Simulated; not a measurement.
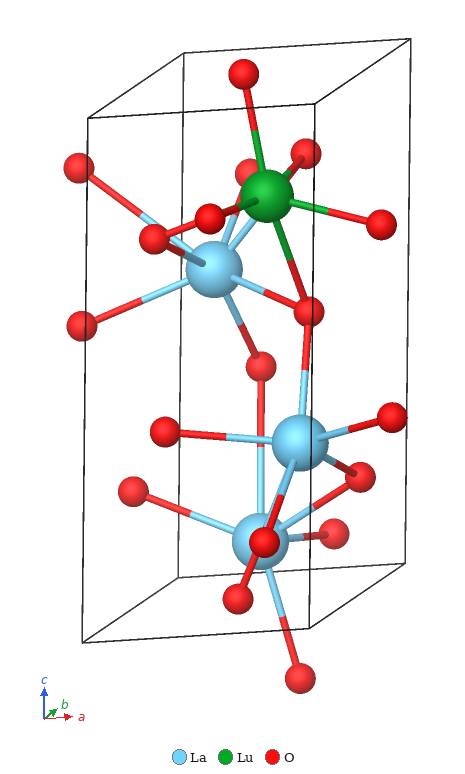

The crystal in a ball-and-stick representation, seen slightly off an axis. Thin lines show the simulation cell, with boundary atoms drawn in all their periodic places. Some neighbours outside the box are added.

```yaml
crystal:
  lattice:
    - [4.25097, -0.00317, 0.02970]
    - [0.02148, 4.44620, -0.00062]
    - [1.44806, 0.25788, 9.18710]
  atoms:
    - { symbol: La, position: [0.44254, 0.80637, 0.08126] }
    - { symbol: La, position: [0.23439, 0.78641, 0.60772] }
    - { symbol: La, position: [0.83475, 0.27821, 0.32351] }
    - { symbol: Lu, position: [0.66176, 0.31583, 0.79414] }
    - { symbol: O, position: [0.89915, 0.76141, 0.19648] }
    - { symbol: O, position: [0.18059, 0.28292, 0.72934] }
    - { symbol: O, position: [0.31747, 0.09249, 0.38184] }
    - { symbol: O, position: [0.62041, 0.81740, 0.81370] }
    - { symbol: O, position: [0.55648, 0.30659, 0.03028] }
    - { symbol: O, position: [0.75245, 0.55238, 0.54173] }
```

The numbers come from DFT PBE, scalar-relativistic, plane waves, PAW, using an energy cutoff of 420 eV, k-grid 6×6×4, Gaussian smearing of 0.02 eV, no spin polarisation.

**What are the atomic charges by Bader's partition?**

La +2.02 e; Lu +2.08 e; O -1.38 to -1.34 e.

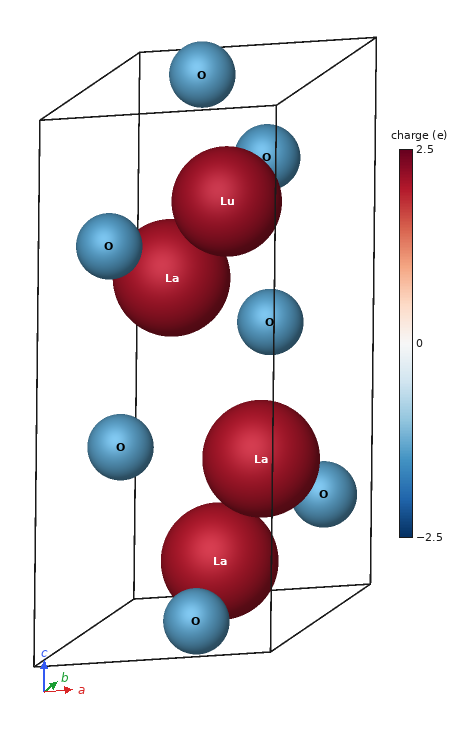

The atoms coloured by those charges.

The model was built from a structure type filled with these elements by a generator (whether the compound takes this form wasn't checked). Earlier steps of the study may have refined or changed the cell and positions. It went into a calculation with the program.

Cost: the PBE single point behind this (10 atoms in its input) took 2.3 min (wall time) on 4 threads of Intel Xeon at 2.7 GHz, with a peak memory of 2 GiB. The command was `dft run input.yaml --threads 4 --pin off --max-ram 8192MiB --backend cpu --events-out ev --progress --plain --runs-dir out`. The host was shared, and the program was a development build.
